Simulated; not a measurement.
**CH₃Te: one change and its effect**

System: CH₃Te, multiplicity 2, SMILES C[Te].
Method of run 1: UKS PBE0-D4/def2-TZVPP.

The geometry comes from this level: PBE0-D4/def2-TZVP. Text and figures count atoms from 1; the logs count them from 0 in places.

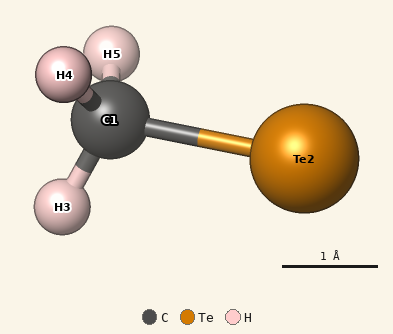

Fig. 1: The input geometry (ball-and-stick view, seen at a tilt; atoms are numbered from 1 in the order of the input). Bond lengths as drawn: C–H 1.09 Å and C–Te 2.14 Å.

## The input, run 1
```yaml
crystal:
  periodic: [false, false, false]
  atoms:
    - {symbol: C, position_ang: [-0.203929, -0.046081, -0.001386]}
    - {symbol: Te, position_ang: [1.911984, 0.238242, 0.073450]}
    - {symbol: H, position_ang: [-0.456780, -1.054791, 0.316204]}
    - {symbol: H, position_ang: [-0.702487, 0.699419, 0.613475]}
    - {symbol: H, position_ang: [-0.498789, 0.089510, -1.043242]}
basis:
  gaussian: {orbitals: def2-TZVPP}
magnetization: {spin_polarized: true, initial_magnetization: 1}
hamiltonian: {xc: pbe0, dispersion: d4}
output: {orbitals: {seedname: orbitals}}
```

Hardware: 2 CPU threads, shared host.

## Output (run 1)
```
Functional definition: PBE0
  parameter a = 0.25
  parameter kappa = 0.804
  parameter beta = 0.06672455060314922
  exchange = (1 - a)*pbe_x(kappa = kappa, mu = beta*pi^2/3) + a*exact_x
  correlation = pbe_c(beta = beta)
795 factors; their error is unknown
mean field evaluation 1: about -8372.6262 eV, gradient 3.3e1 eV
mean field evaluation 2: about -8366.4004 eV, gradient 4.5e1 eV
mean field evaluation 4: about -8377.8214 eV, gradient 2.0e0 eV
mean field evaluation 8: about -8377.9788 eV, gradient 8.4e-2 eV
mean field evaluation 16: about -8377.9788 eV, gradient 7.6e-4 eV
mean field evaluation 32: about -8377.9788 eV, gradient 6.6e-6 eV
mean field -8377.97882527 eV, -307.8850430307 hartree, gradient 6.6e-6 eV, S^2 0.754143; 2 other end points of the search recorded, 0 dependent functions left out
reference -8377.97884905 eV, -307.8850439045 hartree; 17, 16 occupied and 106, 107 virtual orbitals, 795 factors
Total energy: -8378.03615058 eV, -307.8871496970 hartree
```

The input of run 2 differs as follows (lines with − go, lines with + come):
```diff
-  gaussian: {orbitals: def2-TZVPP}
+  gaussian: {orbitals: def2-SVP}
```

What does this change do to the results?

The total energy of run 2 is 35.7 kcal/mol higher, which measures the change of settings and not a stability. The HOMO goes from −5.88 to −5.75 eV. The basis functions go from 123 to 55.

## Output (run 2)
```
Functional definition: PBE0
  parameter a = 0.25
  parameter kappa = 0.804
  parameter beta = 0.06672455060314922
  exchange = (1 - a)*pbe_x(kappa = kappa, mu = beta*pi^2/3) + a*exact_x
  correlation = pbe_c(beta = beta)
637 factors; integrals over basis functions are off by at most 1.1e-3 eV
mean field evaluation 1: about -8372.7479 eV, gradient 2.7e1 eV
mean field evaluation 2: about -8369.2975 eV, gradient 3.4e1 eV
mean field evaluation 4: about -8376.3463 eV, gradient 6.4e-1 eV
mean field evaluation 8: about -8376.4312 eV, gradient 2.2e-2 eV
mean field evaluation 16: about -8376.4312 eV, gradient 6.6e-4 eV
mean field evaluation 32: about -8376.4312 eV, gradient 2.3e-5 eV
mean field -8376.43124682 eV, -307.8281705715 hartree, gradient 4.5e-6 eV, S^2 0.752879; 2 other end points of the search recorded, 0 dependent functions left out
reference -8376.43126692 eV, -307.8281713101 hartree; 17, 16 occupied and 38, 39 virtual orbitals, 637 factors
Total energy: -8376.48856845 eV, -307.8302771026 hartree
```

## The two runs side by side

```csv
quantity,run 1,run 2
outcome,converged,converged
total energy (hartree),−307.887150,−307.830277
HOMO (eV),−5.88,−5.75
LUMO (eV),−3.71,−3.69
⟨S²⟩,0.754,0.753
basis functions,123,55
wall time (shared host),12 s,5.5 s
```
